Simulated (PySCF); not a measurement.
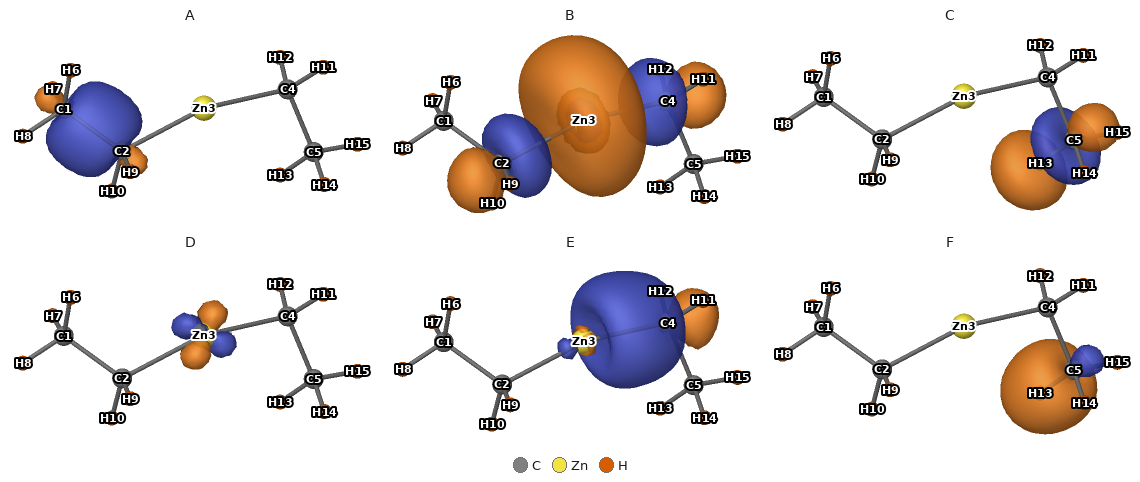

Figure 1: C4H10Zn, SMILES `CC[Zn]CC`. Intrinsic bond orbitals (IBO), occupied and valence-virtual; each surface holds about 80 % of the orbital's density. Energies are diagonal elements of the Fock matrix.

Computed with PySCF, PBE/def2-SVP, geometry: GFN2-xTB. No frequency check shows the geometry to be a minimum. GFN2-xTB bond lengths at metals and heavier atoms can be off by up to 0.1 Å and shapes distorted, which carries into these values.

**Name the orbitals, with their atomic make-up and energies.**

By panel:
- A: σ bond C1–C2 (C1 50 %, C2 50 %; −12.1 eV)
- B: antibonding multicentre orbital mainly over Zn3, C4 and C2 (Zn3 50 %, C4 24 %, C2 24 %; 0.9 eV)
- C: σ* orbital H13–C5 (H13 56 %, C5 43 %; 8.6 eV)
- D: d orbital on Zn3 (Zn3 100 %; −10.5 eV)
- E: σ bond C4–Zn3 (C4 73 %, Zn3 24 %; −8.0 eV)
- F: σ bond C5–H13 (C5 56 %, H13 43 %; −11.1 eV)

Time and hardware: the PySCF run behind this (15 atoms in its input) took 47 s of wall time on one thread of Arm Neoverse N1. The host was shared with other jobs, which can slow a run.
